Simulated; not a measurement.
**Cd: stackings**

The question, for Cd: how other stackings of the layers compare in energy and gap; the parent structure is relaxed first.

Computed with an electronic-structure code (DFT PBE, scalar-relativistic, plane waves, PAW, unless a step's input says otherwise).

2 further runs of the same task are left out: 1 that didn't finish, 1 set aside as unsound or not needed.

## (1) The starting structure

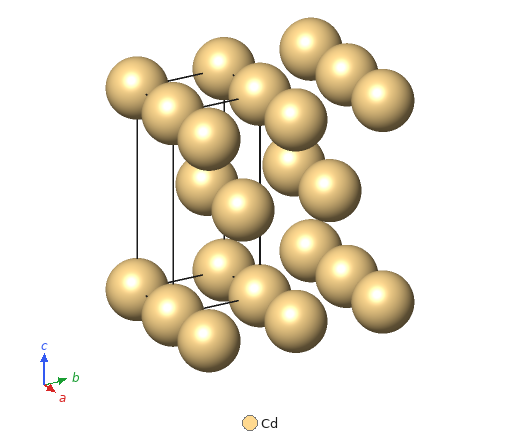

Start, viewed slightly off an axis; cadmium orange. 2×2×1 cells are drawn. Atoms on the faces are drawn again on the opposite ones.

Coordinates:

```cif
data_structure
_symmetry_space_group_name_H-M 'P 1'
_symmetry_Int_Tables_number 1
_cell_length_a 3.1253
_cell_length_b 3.1253
_cell_length_c 5.1036
_cell_angle_alpha 90.000
_cell_angle_beta 90.000
_cell_angle_gamma 120.000
_cell_volume 43.17
loop_
_atom_site_label
_atom_site_type_symbol
_atom_site_fract_x
_atom_site_fract_y
_atom_site_fract_z
_atom_site_occupancy
Cd1 Cd 0.00000 0.00000 0.00000 1
Cd2 Cd 0.33333 0.66667 0.50000 1
```

This is a trial structure built by rule; it need not be a known or stable form of this composition.

## (2) A first look at the start

Input file input.yaml:

```yaml
crystal:
  lattice:
    - [3.125296, 0.0, 0.0]
    - [-1.562648, 2.706586, 0.0]
    - [0.0, 0.0, 5.103587]
  atoms:
    - { symbol: Cd, position: [0.0, 0.0, 0.0] }
    - { symbol: Cd, position: [0.33333333, 0.66666667, 0.5] }
basis:
  ecutwfc: 420
kpoints:
  mp_grid: { grid: [6, 6, 4] }
hamiltonian:
  xc: pbe
scf:
  occupations: { method: gaussian, width: 0.1 }
output:
  forces: true
  stress: true
  eigenvalues: true
```

The run is started by

```console
dft run input.yaml --threads 1 --pin off --max-ram 2560MiB --backend cpu --events-out ev --progress --plain --runs-dir out
```

The log of the run, cut to the lines that bear on the results:

```text
Warning: RAYON_NUM_THREADS=1 ignored (pool sized by the plan → 1); use --threads N
[...]
Pseudopotentials: kind: paw
Pseudopotential: Cd, paw, valence charge 20, recommended cutoff 420 eV (normal), Cd.paw
Functional definition: PBE
[...]
Crystal: 2 atoms, lattice volume = 43.171 Å³
Basis set: ecut = 420 eV, 833 PW (Γ), exchange–correlation on 48×48×72 points (8 copies of the dense FFT grid, shifted against one another)
Bands: 24, of which v1, the nominal top of the filled ones, is band 20 counted from 1 (19 counted from 0)
Symmetry: 24 space group operations
Space group: P63/mmc (ITA 194), of the structure as read, at distance tolerance 3.5e-5 Å
k-points: 21 of 144
[...]
SCF iter   6: F=-16508.771964 eV  HF=-16508.771964 eV  |F-HF|=4.18e-10  |Δ(HF+E_count)|=   9.64e-9  Δρ=1.75e-6  dr2=1.05e-9  ethr=6.44e-11  ⟨swp⟩=2.0  Hψ=1519  notcnv=0
[...]
SCF converged after 6 iterations
Free energy (F): -16508.771964 eV
[...]
E sigma→0 (E₀):  -16508.768863 eV
Entropy (-TS):   -0.006202 eV (-3.101 meV/atom)
Fermi energy:    14.700685 eV
[...]
--- Forces (eV/Å), atoms counted from 1 ---
  atom   1  Cd    -0.00000000     0.00000000     0.00000000
  atom   2  Cd     0.00000000    -0.00000000     0.00000000
[...]
--- Stress (GPa, compression-positive) ---
        1.982002      -0.000000       0.000000
        0.000000       1.982002       0.000000
        0.000000       0.000000       4.270043
  P = ⅓ Tr σ = 2.7447 GPa (27.447 kbar)
--- Band table (eV; the first three rows and the last of 21) ---
[... band rows left out ...]
[...]
```

Wall time 1.1 s (1 thread of Arm Neoverse V1, shared host); peak memory 0.28 GiB.

The probe gives pressure 2.7 GPa, largest force 0.00 eV/Å, gap on this mesh none (metal). The gap decides the next run's mesh: 18×18×8 points.

## (3) The relaxation

input.yaml: that of step 2 with these lines changed.

```diff
@@ -11,3 +11,3 @@
 kpoints:
-  mp_grid: { grid: [6, 6, 4] }
+  mp_grid: { grid: [18, 18, 8] }
 hamiltonian:
@@ -20 +20,6 @@
   eigenvalues: true
+relax:
+  adjacent_minimum: "off"
+  f_tol: 0.005
+  max_steps: 80
+  cell: { stress_tol: 0.05 }
```

The run is started by

```console
dft run input.yaml --threads 1 --pin off --max-ram 2560MiB --backend cpu --events-out ev --progress --plain --runs-dir out
```

The log of the run:

```text
Warning: RAYON_NUM_THREADS=1 ignored (pool sized by the plan → 1); use --threads N
Engine: dft, aarch64-unknown-linux-gnu
[... 3 set-up lines as earlier in the session ...]
  parameter kappa = 0.804
  parameter beta = 0.06672455060314922
  exchange = pbe_x(kappa = kappa, mu = beta*pi^2/3)
  correlation = pbe_c(beta = beta)
Crystal: 2 atoms, lattice volume = 43.171 Å³
Basis set: ecut = 420 eV, 833 PW (Γ), exchange–correlation on 48×48×72 points (8 copies of the dense FFT grid, shifted against one another)
Bands: 24, of which v1, the nominal top of the filled ones, is band 20 counted from 1 (19 counted from 0)
[... 2 set-up lines as earlier in the session ...]
k-points: 185 of 2592
Non-local potential: Cd, projectors of the file, l = 0: 3, l = 1: 2, l = 2: 2, l = 3: 1
PAW form: soft (Blöchl's): semilocal exchange-correlation on the pseudo side does not see the compensation charge
PAW one-centre angular grid: Cd, 590 points (default); XC on 64 Gauss nodes
Initial density: superposition of atomic densities (neutral atoms: chi_scale 0, normalization atom), corrected by the library's trained network
Initial wavefunctions: pseudopotential atomic-orbital guess
Functional: x = pbe(κ = 0.804, μ = 0.2195149727645171), c = pbe(β = 0.06672455060314922)
SCF iter   1: F=—  HF=-16508.865855 eV  |F-HF|=—  |Δ(HF+E_count)|=         —  Δρ=7.49e-4  dr2=1.67e-4  ethr=1.77e-3  ⟨swp⟩=5.6  Hψ=16953  notcnv=0
preconditioner: auto → Kerker (q_TF=auto, 2.694 Å⁻¹)  [metal: Δε(μ)=0.048 eV  Ē_g=13.102 eV  σ=0.100 eV  W_gap=0.26  n_scr=22 (ndim 8)  ℏωp=27.7 eV  f_vac=0.000  D(μ)=0.93/eV (n_scr^D=2)]
SCF iter   2: F=—  HF=-16508.866449 eV  |F-HF|=—  |Δ(HF+E_count)|=   5.93e-4  Δρ=4.87e-4  dr2=7.56e-5  ethr=4.17e-7  ⟨swp⟩=2.6  Hψ=9998  notcnv=0
SCF iter   3: F=—  HF=-16508.866529 eV  |F-HF|=—  |Δ(HF+E_count)|=   8.07e-5  Δρ=8.16e-5  dr2=3.39e-6  ethr=1.89e-7  ⟨swp⟩=2.1  Hψ=6551  notcnv=0
SCF iter   4: F=—  HF=-16508.866529 eV  |F-HF|=—  |Δ(HF+E_count)|=   7.96e-8  Δρ=2.42e-5  dr2=2.15e-7  ethr=8.46e-9  ⟨swp⟩=2.9  Hψ=6628  notcnv=0
iter 5 did not close the SCF: its close was put off for the readings that it lacked (scf_convergence_deferred on its scf_iter line)
SCF iter   5: F=-16508.866529 eV  HF=-16508.866529 eV  |F-HF|=1.95e-8  |Δ(HF+E_count)|=   2.45e-8  Δρ=1.04e-5  dr2=3.39e-8  ethr=5.37e-10  ⟨swp⟩=2.0  Hψ=7513  notcnv=0
SCF iter   6: F=-16508.866529 eV  HF=-16508.866529 eV  |F-HF|=3.60e-10  |Δ(HF+E_count)|=   2.09e-9  Δρ=2.26e-6  dr2=1.37e-9  ethr=8.46e-11  ⟨swp⟩=2.1  Hψ=13771  notcnv=0
SCF 1 converged in 6 iterations: F = -16508.866529 eV  dr2 = 1.37e-9
relax step   1: F+E_penalty+E_count = -16508.86652923 eV  Δ(F+E_penalty+E_count) = +0.000e0 eV  max|allowed force component| = 9.714e-17 eV/Å  Δτ_max = 0.0000 Å  P = +2.233 GPa  Ω = 43.171 Å³  (6 SCF iters, dr2 threshold 1.00e-7 eV, accepted)
Crystal: 2 atoms, lattice volume = 45.339 Å³
Basis set: ecut = 420 eV, 893 PW (Γ), exchange–correlation on 48×48×72 points (8 copies of the dense FFT grid, shifted against one another)
Initial density: handed on by an earlier stage of this run
Initial wavefunctions: those handed on with the density
iter 1 solved again at ethr=6.95e-6 eV; its pass at ethr=3.10e-3 eV (dr2=2.78e-3 eV) is discarded
SCF iter   1: F=—  HF=-16508.880909 eV  |F-HF|=—  |Δ(HF+E_count)|=         —  Δρ=2.45e-3  dr2=3.13e-3  ethr=6.95e-6  ⟨swp⟩=1.1  Hψ=22035  notcnv=0
preconditioner: auto → Kerker (q_TF=auto, 2.672 Å⁻¹)  [metal: Δε(μ)=0.019 eV  Ē_g=12.852 eV  σ=0.100 eV  W_gap=0.11  n_scr=22 (ndim 8)  ℏωp=27.0 eV  f_vac=0.000  D(μ)=0.98/eV (n_scr^D=2)]
SCF iter   2: F=—  HF=-16508.880130 eV  |F-HF|=—  |Δ(HF+E_count)|=   7.78e-4  Δρ=1.11e-3  dr2=7.42e-4  ethr=6.95e-6  ⟨swp⟩=2.8  Hψ=6399  notcnv=0
SCF iter   3: F=—  HF=-16508.879932 eV  |F-HF|=—  |Δ(HF+E_count)|=   1.98e-4  Δρ=4.16e-4  dr2=8.18e-5  ethr=1.85e-6  ⟨swp⟩=2.3  Hψ=5796  notcnv=0
SCF iter   4: F=—  HF=-16508.879923 eV  |F-HF|=—  |Δ(HF+E_count)|=   9.67e-6  Δρ=1.07e-4  dr2=2.92e-6  ethr=2.04e-7  ⟨swp⟩=2.0  Hψ=6264  notcnv=0
SCF iter   5: F=-16508.879924 eV  HF=-16508.879923 eV  |F-HF|=4.12e-8  |Δ(HF+E_count)|=   9.86e-7  Δρ=1.81e-5  dr2=1.10e-7  ethr=5.00e-10  ⟨swp⟩=2.4  Hψ=15866  notcnv=0
SCF 2 converged in 5 iterations: F = -16508.879924 eV  dr2 = 1.10e-7
relax step   2: F+E_penalty+E_count = -16508.87992354 eV  Δ(F+E_penalty+E_count) = -1.339e-2 eV  max|allowed force component| = 8.789e-17 eV/Å  Δτ_max = 0.0000 Å  P = -0.047 GPa  Ω = 45.339 Å³  energy of the carried Pulay correction = -8.250e-4 eV  (5 SCF iters, dr2 threshold 2.00e-7 eV, accepted)
Crystal: 2 atoms, lattice volume = 45.317 Å³
iter 1 solved again at ethr=7.00e-8 eV; its pass at ethr=3.10e-3 eV (dr2=2.80e-5 eV) is discarded
SCF iter   1: F=—  HF=-16508.880399 eV  |F-HF|=—  |Δ(HF+E_count)|=         —  Δρ=1.23e-4  dr2=6.86e-6  ethr=7.00e-8  ⟨swp⟩=2.1  Hψ=21190  notcnv=0
preconditioner: auto → Kerker (q_TF=auto, 2.672 Å⁻¹)  [metal: Δε(μ)=0.015 eV  Ē_g=12.825 eV  σ=0.100 eV  W_gap=0.09  n_scr=22 (ndim 8)  ℏωp=27.0 eV  f_vac=0.000  D(μ)=0.98/eV (n_scr^D=2)]
SCF iter   2: F=—  HF=-16508.880398 eV  |F-HF|=—  |Δ(HF+E_count)|=   1.10e-6  Δρ=8.76e-5  dr2=3.66e-6  ethr=1.72e-8  ⟨swp⟩=1.0  Hψ=4440  notcnv=0
SCF iter   3: F=—  HF=-16508.880398 eV  |F-HF|=—  |Δ(HF+E_count)|=   6.21e-7  Δρ=1.73e-5  dr2=1.81e-7  ethr=9.14e-9  ⟨swp⟩=1.1  Hψ=4452  notcnv=0
SCF iter   4: F=-16508.880398 eV  HF=-16508.880398 eV  |F-HF|=8.59e-9  |Δ(HF+E_count)|=   3.69e-8  Δρ=6.22e-6  dr2=1.54e-8  ethr=3.54e-10  ⟨swp⟩=4.7  Hψ=15006  notcnv=0
SCF 3 converged in 4 iterations: F = -16508.880398 eV  dr2 = 1.54e-8
relax step   3: F+E_penalty+E_count = -16508.88039841 eV  Δ(F+E_penalty+E_count) = -4.749e-4 eV  max|allowed force component| = 5.551e-17 eV/Å  Δτ_max = 0.0000 Å  P = -0.034 GPa  Ω = 45.317 Å³  energy of the carried Pulay correction = -8.169e-4 eV  (4 SCF iters, dr2 threshold 1.42e-7 eV, accepted)
[... from here on, the SCF cycles and remarks between the steps are left out ...]
relax step   4: F+E_penalty+E_count = -16508.88254325 eV  Δ(F+E_penalty+E_count) = -2.145e-3 eV  max|allowed force component| = 7.401e-17 eV/Å  Δτ_max = 0.0000 Å  P = +0.010 GPa  Ω = 45.241 Å³  energy of the carried Pulay correction = -7.879e-4 eV  (4 SCF iters, dr2 threshold 2.00e-7 eV, accepted)
relax step   5: F+E_penalty+E_count = -16508.89253268 eV  Δ(F+E_penalty+E_count) = -9.989e-3 eV  max|allowed force component| = 1.064e-16 eV/Å  Δτ_max = 0.0000 Å  P = +0.223 GPa  Ω = 45.013 Å³  energy of the carried Pulay correction = -7.009e-4 eV  (5 SCF iters, dr2 threshold 2.00e-7 eV, accepted)
relax step   6: F+E_penalty+E_count = -16508.90481876 eV  Δ(F+E_penalty+E_count) = -1.229e-2 eV  max|allowed force component| = 8.789e-17 eV/Å  Δτ_max = 0.0000 Å  P = +0.827 GPa  Ω = 44.725 Å³  energy of the carried Pulay correction = -5.897e-4 eV  (5 SCF iters, dr2 threshold 2.00e-7 eV, accepted)
relax step   7: F+E_penalty+E_count = -16508.90661278 eV  Δ(F+E_penalty+E_count) = -1.794e-3 eV  max|allowed force component| = 1.295e-16 eV/Å  Δτ_max = 0.0000 Å  P = +0.056 GPa  Ω = 45.479 Å³  energy of the carried Pulay correction = -8.708e-4 eV  (5 SCF iters, dr2 threshold 2.00e-7 eV, accepted)
relax step   8: F+E_penalty+E_count = -16508.90662584 eV  Δ(F+E_penalty+E_count) = -1.306e-5 eV  max|allowed force component| = 8.789e-17 eV/Å  Δτ_max = 0.0000 Å  P = -0.002 GPa  Ω = 45.552 Å³  energy of the carried Pulay correction = -8.976e-4 eV  (3 SCF iters, dr2 threshold 2.63e-8 eV, accepted)
relax step   9: F+E_penalty+E_count = -16508.90825151 eV  Δ(F+E_penalty+E_count) = -1.626e-3 eV  max|allowed force component| = 4.626e-17 eV/Å  Δτ_max = 0.0000 Å  P = +0.073 GPa  Ω = 45.552 Å³  stress off target by 2.23e-1 GPa  SCF on the basis re-selected at this cell (its energy is not comparable with the rows above)  (6 SCF iters)
relax step  10: F+E_penalty+E_count = -16508.90873016 eV  Δ(F+E_penalty+E_count) = -4.786e-4 eV  max|allowed force component| = 7.864e-17 eV/Å  Δτ_max = 0.0000 Å  P = +0.023 GPa  Ω = 45.681 Å³  energy of the carried Pulay correction = -4.877e-5 eV  (4 SCF iters, dr2 threshold 1.24e-7 eV, accepted)
relax step  11: F+E_penalty+E_count = -16508.90157924 eV  Δ(F+E_penalty+E_count) = +7.151e-3 eV  max|allowed force component| = 7.401e-17 eV/Å  Δτ_max = 0.0000 Å  P = +0.543 GPa  Ω = 46.043 Å³  energy of the carried Pulay correction = -1.824e-4 eV  (6 SCF iters, dr2 threshold 6.74e-8 eV, rejected (line search))
relax step  12: F+E_penalty+E_count = -16508.90894448 eV  Δ(F+E_penalty+E_count) = -2.143e-4 eV  max|allowed force component| = 7.401e-17 eV/Å  Δτ_max = 0.0000 Å  P = -0.038 GPa  Ω = 45.786 Å³  energy of the carried Pulay correction = -8.865e-5 eV  (8 SCF iters, accepted)
relax step  13: F+E_penalty+E_count = -16508.90915528 eV  Δ(F+E_penalty+E_count) = -2.108e-4 eV  max|allowed force component| = 7.401e-17 eV/Å  Δτ_max = 0.0000 Å  P = -0.009 GPa  Ω = 45.908 Å³  energy of the carried Pulay correction = -1.338e-4 eV  (5 SCF iters, dr2 threshold 2.92e-8 eV, accepted)
relax step  14: F+E_penalty+E_count = -16508.90920437 eV  Δ(F+E_penalty+E_count) = -4.910e-5 eV  max|allowed force component| = 7.401e-17 eV/Å  Δτ_max = 0.0000 Å  P = -0.010 GPa  Ω = 45.866 Å³  energy of the carried Pulay correction = -1.182e-4 eV  (4 SCF iters, dr2 threshold 1.40e-8 eV, accepted)
iter 1 solved again at ethr=2.88e-9 eV; its pass at ethr=3.10e-3 eV (dr2=1.15e-6 eV) is discarded
SCF iter   1: F=—  HF=-16508.909309 eV  |F-HF|=—  |Δ(HF+E_count)|=         —  Δρ=5.18e-5  dr2=2.19e-7  ethr=2.88e-9  ⟨swp⟩=3.6  Hψ=29113  notcnv=0
SCF iter   2: F=—  HF=-16508.909305 eV  |F-HF|=—  |Δ(HF+E_count)|=   3.96e-6  Δρ=2.70e-5  dr2=5.78e-8  ethr=5.46e-10  ⟨swp⟩=2.0  Hψ=7500  notcnv=0
SCF iter   3: F=—  HF=-16508.909305 eV  |F-HF|=—  |Δ(HF+E_count)|=   8.46e-8  Δρ=2.60e-6  dr2=7.43e-10  ethr=1.45e-10  ⟨swp⟩=2.6  Hψ=7536  notcnv=0
SCF iter   4: F=—  HF=-16508.909305 eV  |F-HF|=—  |Δ(HF+E_count)|=   1.01e-9  Δρ=4.13e-7  dr2=7.52e-11  ethr=1.86e-12  ⟨swp⟩=2.0  Hψ=7534  notcnv=0
SCF iter   5: F=-16508.909305 eV  HF=-16508.909305 eV  |F-HF|=3.64e-12  |Δ(HF+E_count)|=  4.37e-11  Δρ=1.07e-7  dr2=8.28e-12  ethr=1.00e-12  ⟨swp⟩=5.0  Hψ=17866  notcnv=0
SCF 15 converged in 5 iterations: F = -16508.909305 eV  dr2 = 8.28e-12
relax step  15: F+E_penalty+E_count = -16508.90930501 eV  Δ(F+E_penalty+E_count) = -1.006e-4 eV  max|allowed force component| = 4.626e-17 eV/Å  Δτ_max = 0.0000 Å  P = -0.012 GPa  Ω = 45.866 Å³  stress off target by 1.31e-2 GPa  SCF on the basis re-selected at this cell (its energy is not comparable with the rows above)  (5 SCF iters)
basis re-selected at this cell: Δ(F+E_penalty+E_count) = -1.006e-4 eV, ΔP = -0.002 GPa vs the last step (what re-selecting the basis moved, of the pressure what is left beyond the Pulay correction that the steps carried, after the strain that the cell walked since its last selection, with what the two solves' SCF thresholds leave and, on support functions, any second-order correction that the steps lacked; it is no measure of the basis error at this ecutwfc). This SCF's stress stands 1.31e-2 GPa from its target on what of the cell is left free (relax.cell.stress_tol is 5.00e-2 GPa) and its largest allowed force component is 4.63e-17 eV/Å (relax.f_tol is 5.00e-3 eV/Å): within both
SCF converged after 5 iterations
Free energy (F): -16508.909305 eV
Harris-Foulkes:  -16508.909305 eV  (|F-HF|=3.64e-12)
Internal energy: -16508.906521 eV  (E = F + TS)
E sigma→0 (E₀):  -16508.907913 eV
Entropy (-TS):   -0.002784 eV (-1.392 meV/atom)
Fermi energy:    13.639724 eV
--- Per-component energies (eV) ---
  E_band       = -829.126100
  E_kinetic    = 1009.059620
  E_local      = -6091.926313  (includes V_loc(G=0)·N_el)
  E_nonlocal   = 64.112263
  E_hartree    = 2855.121172
  E_xc         = -354.015007
  E_vxc        = -444.011838  (∫ρ·V_xc dr)
  E_paw        = -8164.099059  (= ΣΔE_a)
  E_vpaw       = -1076.602285  (= ΣTr[D̂ρ^β])
  E_aug_tail   = 0.000027  (compensation charges beyond the density's cutoff)
  E_ewald      = -5827.159224
  E_smearing   = -0.002784  (= −TS)
  E_closure    = 0.000000  (closes the sum)
  Σ components = -16508.909305   (vs F -16508.909305, Δ=0.00e0)
--- Forces (eV/Å), atoms counted from 1 ---
  atom   1  Cd     0.00000000     0.00000000     0.00000000
  atom   2  Cd    -0.00000000    -0.00000000     0.00000000
  max |Σ_I F_I| component: 9.25e-18 eV/Å
--- Stress (GPa, compression-positive) ---
       -0.011303      -0.000000       0.000000
        0.000000      -0.011303       0.000000
        0.000000       0.000000      -0.013055
  P = ⅓ Tr σ = -0.0119 GPa (-0.119 kbar)
--- Band table (eV; the first three rows and the last of 185) ---
  k-point 0: bands = ["-89.4225", "-89.4218", "-50.4802", "-50.4677", "-50.4481", "-50.4481", "-50.4468", "-50.4468", "3.9140", "4.1127", "4.4665", "4.4665", "4.5052", "4.5052", "4.9704", "4.9704", "5.1527", "5.1633", "5.1633", "10.2796", "10.7517", "22.9921", "27.2682", "27.3497"]
  k-point 1: bands = ["-89.4224", "-89.4218", "-50.4798", "-50.4682", "-50.4480", "-50.4480", "-50.4469", "-50.4469", "3.9216", "4.1054", "4.4663", "4.4663", "4.5024", "4.5024", "4.9794", "4.9794", "5.1573", "5.1573", "5.2384", "9.2661", "11.9075", "22.1107", "27.3499", "28.1336"]
  k-point 2: bands = ["-89.4224", "-89.4219", "-50.4784", "-50.4696", "-50.4479", "-50.4479", "-50.4470", "-50.4470", "3.9432", "4.0842", "4.4666", "4.4666", "4.4948", "4.4948", "5.0043", "5.0043", "5.1399", "5.1399", "5.4954", "8.1981", "13.4012", "20.4094", "27.3763", "28.0826"]
  k-point 184: bands = ["-89.4183", "-89.4183", "-50.4799", "-50.4799", "-50.4791", "-50.4791", "-50.4680", "-50.4680", "4.3537", "4.3537", "4.4944", "4.4944", "4.6641", "4.6641", "4.7444", "4.7444", "5.1294", "5.1294", "14.7474", "14.7474", "15.0278", "15.0278", "15.4540", "15.4540"]
--- Relaxed structure (13 steps of the walk, 12 accepted, 2 SCFs on fresh bases) ---
  F+E_penalty+E_count = -16508.90930501 eV   max|allowed force component| = 4.626e-17 eV/Å   (the final SCF, on the basis selected at the relaxed cell)
  cell:  # Å, volume = 45.8662 Å³
    - [3.0137840719719295, -4.1608357260187676e-33, 0.0]
    - [-1.5068920359859648, 2.6100135678486, 0.0]
    - [0.0, 0.0, 5.830928514819323]
  atoms:
    - { symbol: Cd, position: [3.238150502276383e-17, -2.3129646415289158e-17, 0.0] }
    - { symbol: Cd, position: [0.33333333333333337, 0.6666666666666666, 0.5] }
```

Wall time 2 min (1 thread of Arm Neoverse V1, shared host); peak memory 0.43 GiB.

The steps of the relaxation:

| step | energy from step 1 (eV/cell) | largest force component (eV/Å) | pressure (GPa) | volume (Å³) |
| --- | --- | --- | --- | --- |
| 1 | 0.0000 | 0.0000 | 2.23 | 43.17 |
| 2 | -0.0134 | 0.0000 | -0.05 | 45.34 |
| 3 | -0.0139 | 0.0000 | -0.03 | 45.32 |
| 4 | -0.0160 | 0.0000 | 0.01 | 45.24 |
| 5 | -0.0260 | 0.0000 | 0.22 | 45.01 |
| 6 | -0.0383 | 0.0000 | 0.83 | 44.73 |
| 7 | -0.0401 | 0.0000 | 0.06 | 45.48 |
| 8 | -0.0401 | 0.0000 | 0.00 | 45.55 |
| 9 | -0.0417 | 0.0000 | 0.07 | 45.55 |
| 10 | -0.0422 | 0.0000 | 0.02 | 45.68 |
| 11 | -0.0351 | 0.0000 | 0.54 | 46.04 |
| 12 | -0.0424 | 0.0000 | -0.04 | 45.79 |
| 13 | -0.0426 | 0.0000 | -0.01 | 45.91 |
| 14 | -0.0427 | 0.0000 | -0.01 | 45.87 |
| 15 | -0.0428 | 0.0000 | -0.01 | 45.87 |

Step 1 is the start. Steps 9, 15 each repeat the geometry before them on a plane-wave basis chosen anew, so the energy can jump there without any move. Step 11 was tried and not accepted.

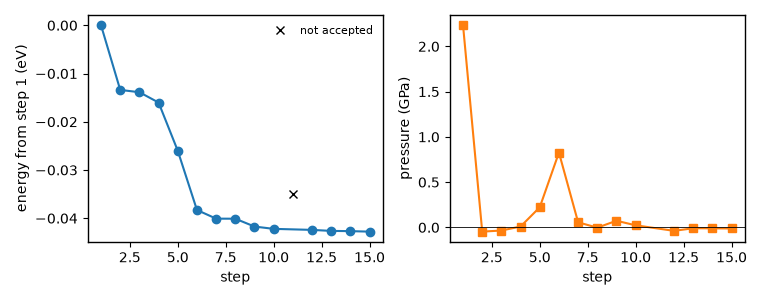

Energy and pressure along the relaxation.

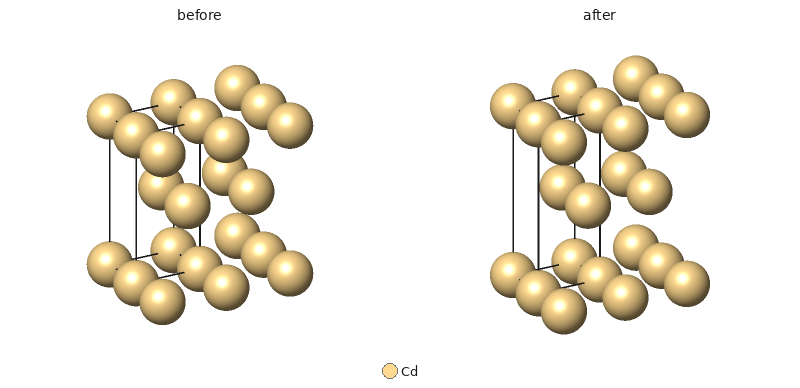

Before and after, at one scale.

|  | before | after | change |
| --- | --- | --- | --- |
| a (Å) | 3.125 | 3.014 | -3.6 % |
| b (Å) | 3.125 | 3.014 | -3.6 % |
| c (Å) | 5.104 | 5.831 | +14.3 % |
| volume (Å³/atom) | 21.59 | 22.93 | +6.2 % |
| shortest distance (Å) | 3.125 | 3.014 | -3.6 % |
| space group (0.01 Å) | P6_3/mmc | P6_3/mmc | same |

Forces and stress were held to the start's 24 operations: a distortion of lower symmetry was not tested.

[end of part 1 of 4]
